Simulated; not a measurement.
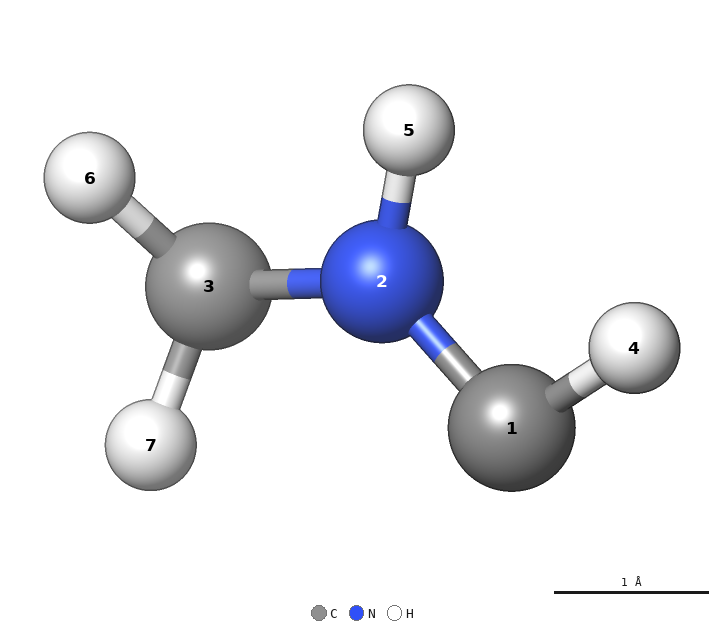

The view is orthographic, and the bar gives the scale. The species has charge −1 and is a spin singlet. Computed geometry: PBE-D4/def2-SVPD optimisation. No frequency run is at hand to confirm it as a minimum.

Reconstruct the coordinates (Å) as seen: x to the right, y up, z towards the viewer, origin at the mean of the atomic positions.

```xyz
7
C2H4N
C    1.11  -0.84   0.48
N    0.27   0.12   0.10
C   -0.86   0.08  -0.76
H    1.91  -0.32   1.08
H    0.44   1.10   0.38
H   -1.64   0.79  -0.41
H   -1.24  -0.95  -0.87
```

The run behind this (7 atoms in its input) took 10 s of wall time on 2 threads of Arm Neoverse V1. The host was shared, so the time is rough. The program was a development build.
